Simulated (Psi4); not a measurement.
**Single-point calculation, with input and output: C$_{2}$H$_{2}$F$_{2}$O**

System: C$_{2}$H$_{2}$F$_{2}$O.
Method: PBE/def2-TZVPP, RKS, dispersion D4 (Psi4 1.11).

The geometry was optimised with PBE0/def2-TZVP.

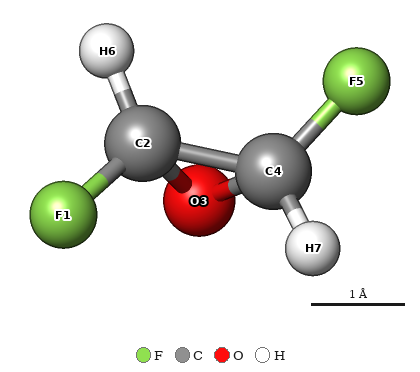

**Figure 1.** The structure (ball-and-stick view, seen at a tilt; atoms are numbered from 1 in the order of the input). Bond lengths as drawn: C–C 1.45 Å, C–F 1.34 Å, C–H 1.09 Å and C–O 1.40 Å.

The input (c2h2f2o.inp)
```
memory 3300 mb

molecule {
  0 1
  F      0.590337    -1.507248     0.856048
  C      0.025642    -0.302969     0.664211
  O     -1.110428    -0.301437    -0.145787
  C      0.041557     0.304869    -0.648489
  F     -0.022806     1.641253    -0.773224
  H     -0.027317     0.273307     1.583394
  H      0.504048    -0.163500    -1.512500
  symmetry c1
}

set basis def2-TZVPP
set scf_type df
set dft_radial_points 99
set dft_spherical_points 590

e = energy("pbe-d4")
```

Run as:
```bash
psi4 c2h2f2o.inp c2h2f2o.out -n 2
```

Log
```
Psi4 1.11 release

   => Loading Basis Set <=

    Name: DEF2-TZVPP
    Role: ORBITAL
    Keyword: BASIS

   => PBE-D4(BJ,EEQ)ATM: Empirical Dispersion <=

        a1 =       0.385750
        a2 =       4.806885
       alp =      16.000000
        s6 =       1.000000
        s8 =       0.959481
        s9 =       1.000000
        ga =       3.000000
        gc =       2.000000
        wf =       6.000000

         ---------------------------------------------------------
                                   SCF
                              RKS Reference
                        2 Threads,   3147 MiB Core
         ---------------------------------------------------------

  ==> Geometry <==

    Molecular point group: c1
    Full point group: C1

    Geometry (in Angstrom), charge = 0, multiplicity = 1:

       Center              X                  Y                   Z               Mass
    ------------   -----------------  -----------------  -----------------  -----------------
         F            0.661482555698    -1.480474069148     0.862275102828    18.998403162730
         C            0.096787555698    -0.276195069148     0.670438102828    12.000000000000
         O           -1.039282444302    -0.274663069148    -0.139559897172    15.994914619570
         C            0.112702555698     0.331642930852    -0.642261897172    12.000000000000
         F            0.048339555698     1.668026930852    -0.766996897172    18.998403162730
         H            0.043828555698     0.300080930852     1.589621102828     1.007825032230
         H            0.575193555698    -0.136726069148    -1.506272897172     1.007825032230

  Running in c1 symmetry.

  Rotational constants: A =      0.50109  B =      0.11992  C =      0.10811 [cm^-1]
  Rotational constants: A =  15022.15285  B =   3594.98693  C =   3241.03016 [MHz]
  Nuclear repulsion =  181.655876205292770

  Charge       = 0
  Multiplicity = 1
  Electrons    = 40
  Nalpha       = 20
  Nbeta        = 20

  ==> Algorithm <==

  SCF Algorithm Type is DF.
  DIIS enabled.
  MOM disabled.
  Fractional occupation disabled.
  Guess Type is SAD.
  Energy threshold   = 1.00e-06
  Density threshold  = 1.00e-06
  Integral threshold = 1.00e-12

  ==> Primary Basis <==

  Basis Set: DEF2-TZVPP
    Blend: DEF2-TZVPP
    Number of shells: 67
    Number of basis functions: 183
    Number of Cartesian functions: 210
    Spherical Harmonics?: true
    Max angular momentum: 3

  ==> DFT Potential <==

   => LibXC <=

    Version 7.1.2

   => Composite Functional: PBE-D4BJEEQATM <=

    PBE GGA Exchange-Correlation Functional

    Deriv               =              1
    GGA                 =           TRUE
    Meta                =          FALSE

    Exchange Hybrid     =          FALSE
    MP2 Hybrid          =          FALSE

   => Exchange Functionals <=

    1.0000     XC_GGA_X_PBE

   => Correlation Functionals <=

    1.0000     XC_GGA_C_PBE

   => LibXC Density Thresholds  <==

    XC_GGA_C_PBE:  1.00E-12
    XC_GGA_X_PBE:  1.00E-15

   => Molecular Quadrature <=

    Radial Scheme          =       TREUTLER
    Pruning Scheme         =           NONE
    Nuclear Scheme         =       TREUTLER

    Blocking Scheme        =         OCTREE
    BS radius alpha        =              1
    Pruning alpha          =              1
    Radial Points          =             99
    Spherical Points       =            590
    Total Points           =         390261
    Total Blocks           =           2815
    Max Points             =            256
    Max Functions          =            178
    Weights Tolerance      =       1.00E-15

   => Loading Basis Set <=

    Name: (DEF2-TZVPP AUX)
    Role: JKFIT
    Keyword: DF_BASIS_SCF

  ==> Integral Setup <==

  DFHelper Memory: AOs need 0.110 GiB; user supplied 0.733 GiB.
  SCF_SUBTYPE=INCORE selected. In-core MEM_DF algorithm will be used.
  Using in-core AOs.

  ==> MemDFJK: Density-Fitted J/K Matrices <==

    J tasked:                   Yes
    K tasked:                    No
    wK tasked:                   No
    Memory [MiB]:               750
    Algorithm:                 Core
    Schwarz Cutoff:           1E-12
    Mask sparsity (%):       2.9144
    Fitting Condition:        1E-10

   => Auxiliary Basis Set <=

  Basis Set: (DEF2-TZVPP AUX)
    Blend: DEF2-UNIVERSAL-JKFIT
    Number of shells: 137
    Number of basis functions: 417
    Number of Cartesian functions: 497
    Spherical Harmonics?: true
    Max angular momentum: 4

  Cached 100.0% of DFT collocation blocks in 1.572 [GiB].

  Minimum eigenvalue in the overlap matrix is 2.3947494192E-04.
  Reciprocal condition number of the overlap matrix is 3.1008173409E-05.
    Using symmetric orthogonalization.

  ==> Pre-Iterations <==

  SCF Guess: Superposition of Atomic Densities via on-the-fly atomic UHF (no occupation information).

   -------------------------
    Irrep   Nso     Nmo
   -------------------------
     A        183     183
   -------------------------
    Total     183     183
   -------------------------

  ==> Iterations <==

                           Total Energy        Delta E     RMS |[F,P]|

   @DF-RKS iter SAD:  -351.92536787441321   -3.51925e+02   0.00000e+00
   @DF-RKS iter   1:  -351.88174892791255    4.36189e-02   3.73153e-03 DIIS/ADIIS
   @DF-RKS iter   2:  -351.63689897485676    2.44850e-01   5.61383e-03 DIIS/ADIIS
   @DF-RKS iter   3:  -352.04152134476345   -4.04622e-01   1.73737e-03 DIIS/ADIIS
   @DF-RKS iter   4:  -352.07547972677793   -3.39584e-02   3.36150e-04 DIIS/ADIIS
   @DF-RKS iter   5:  -352.07679875177718   -1.31902e-03   4.01917e-05 DIIS
   @DF-RKS iter   6:  -352.07681779195303   -1.90402e-05   9.09368e-06 DIIS
   @DF-RKS iter   7:  -352.07681828802072   -4.96068e-07   6.01385e-06 DIIS
   @DF-RKS iter   8:  -352.07681867711938   -3.89099e-07   8.05518e-07 DIIS
  Energy and wave function converged.

  ==> Post-Iterations <==

   Electrons on quadrature grid:
      Ntotal   =   39.9999992145 ; deviation = -7.855e-07

    Orbital Energies [Eh]
    ---------------------

    Doubly Occupied:

       1A    -24.280938     2A    -24.280871     3A    -18.808481
       4A    -10.028509     5A    -10.028273     6A     -1.157033
       7A     -1.142289     8A     -1.039716     9A     -0.639014
      10A     -0.612670    11A     -0.533212    12A     -0.518486
      13A     -0.462823    14A     -0.458444    15A     -0.423070
      16A     -0.383955    17A     -0.363429    18A     -0.338366
      19A     -0.295243    20A     -0.277536

    Virtual:

      21A      0.028848    22A      0.048353    23A      0.056338
      24A      0.058861    25A      0.062841    26A      0.097105
      27A      0.165989    28A      0.190739    29A      0.206937
      30A      0.244304    31A      0.256761    32A      0.286668
      33A      0.299775    34A      0.300630    35A      0.331206
      36A      0.374860    37A      0.380262    38A      0.409608
      39A      0.423327    40A      0.465451    41A      0.492939
      42A      0.611715    43A      0.620470    44A      0.632022
      45A      0.636047    46A      0.687631    47A      0.694360
      48A      0.736746    49A      0.745552    50A      0.748957
      51A      0.839987    52A      0.890544    53A      0.908050
      54A      0.922270    55A      0.935343    56A      0.946677
      57A      0.966106    58A      1.016213    59A      1.030754
      60A      1.049439    61A      1.093582    62A      1.251071
      63A      1.257375    64A      1.352928    65A      1.376835
      66A      1.430544    67A      1.441697    68A      1.499677
      69A      1.566927    70A      1.609029    71A      1.692607
      72A      1.706701    73A      1.803709    74A      1.821100
      75A      1.953414    76A      1.957759    77A      2.028100
      78A      2.053251    79A      2.096667    80A      2.149721
      81A      2.186069    82A      2.224310    83A      2.239189
      84A      2.312950    85A      2.313061    86A      2.340896
      87A      2.405271    88A      2.530189    89A      2.556813
      90A      2.617836    91A      2.645475    92A      2.664253
      93A      2.697891    94A      2.710393    95A      2.744827
      96A      2.783741    97A      2.812011    98A      2.886139
      99A      2.926271   100A      2.930317   101A      2.970668
     102A      2.983286   103A      3.018164   104A      3.028833
     105A      3.046112   106A      3.075856   107A      3.167698
     108A      3.200142   109A      3.259756   110A      3.345428
     111A      3.353434   112A      3.424213   113A      3.472816
     114A      3.487159   115A      3.534112   116A      3.625909
     117A      3.644450   118A      3.687665   119A      3.707187
     120A      3.758185   121A      3.801585   122A      3.848713
     123A      3.851860   124A      3.916669   125A      3.980242
     126A      4.063098   127A      4.071456   128A      4.169066
     129A      4.232173   130A      4.321435   131A      4.412119
     132A      4.566340   133A      4.579186   134A      4.606990
     135A      4.714886   136A      4.769341   137A      5.025455
     138A      5.058216   139A      5.125914   140A      5.134443
     141A      5.230249   142A      5.310008   143A      5.343097
     144A      5.500643   145A      5.647746   146A      5.726371
     147A      5.806580   148A      5.864895   149A      5.989547
     150A      6.455045   151A      6.556444   152A      6.610210
     153A      6.718207   154A      6.720985   155A      6.724865
     156A      6.725617   157A      6.814109   158A      6.834970
     159A      6.883367   160A      6.889934   161A      6.912587
     162A      7.022345   163A      7.121523   164A      7.198757
     165A      7.205994   166A      7.307602   167A      7.338926
     168A      7.576363   169A      8.215432   170A      8.228952
     171A      8.261451   172A      8.286552   173A      8.611474
     174A      8.617754   175A      8.737782   176A      8.768174
     177A      8.804621   178A      8.842713   179A     22.704515
     180A     22.853049   181A     43.424376   182A     56.659395
     183A     56.828341

    Final Occupation by Irrep:
              A
    DOCC [    20 ]
    NA   [    20 ]
    NB   [    20 ]

  @DF-RKS Final Energy:  -352.07681867711938

   => Energetics <=

    Nuclear Repulsion Energy =            181.6558762052927705
    One-Electron Energy =                -846.2198299104609305
    Two-Electron Energy =                 353.2615251385429929
    DFT Exchange-Correlation Energy =     -40.7709317440686050
    Empirical Dispersion Energy =          -0.0034583664256265
    VV10 Nonlocal Energy =                  0.0000000000000000
    Total Energy =                       -352.0768186771193768

Computation Completed

Properties will be evaluated at   0.000000,   0.000000,   0.000000 [a0]

Properties computed using the SCF density matrix

 Multipole Moments:

 ------------------------------------------------------------------------------------
     Multipole            Electronic (a.u.)      Nuclear  (a.u.)        Total (a.u.)
 ------------------------------------------------------------------------------------

 L = 1.  Multiply by 2.5417464519 to convert [e a0] to [Debye]
 Dipole X            :          0.4569183           -0.0942931            0.3626252
 Dipole Y            :          0.1212951           -0.0251083            0.0961867
 Dipole Z            :          0.0609931           -0.0124153            0.0485778
 Magnitude           :                                                    0.3782972

 ------------------------------------------------------------------------------------

	total time  =         40 seconds =       0.67 minutes

    Psi4 run time: 0:00:40.26
```

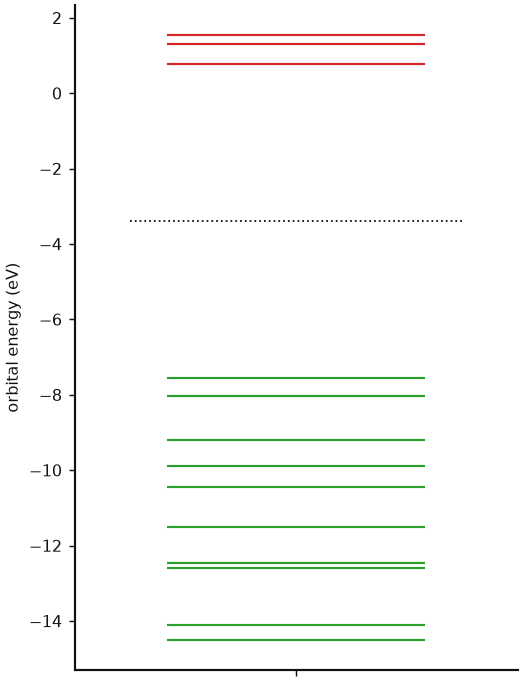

**Figure 2.** Orbital energies near the frontier; the dotted line parts filled from empty levels, and levels within 0.02 eV of each other stand side by side. Highest filled −7.55 eV, lowest empty 0.79 eV, 8.34 eV apart.

Summary

| quantity | value |
| --- | --- |
| outcome | converged |
| total energy | −352.076819 hartree |
| dispersion energy | −0.003458 hartree |
| basis functions | 183 |
| HOMO | −7.55 eV |
| LUMO | 0.78 eV |
| dipole moment | 0.96 D |
| hardware | 2 threads of Intel Xeon @ 2.50GHz (Skylake/Cascade Lake), 189 GiB of memory available, shared host |
| wall time | 43 s (CPU time 89 s) |
| peak memory | 2 GiB |
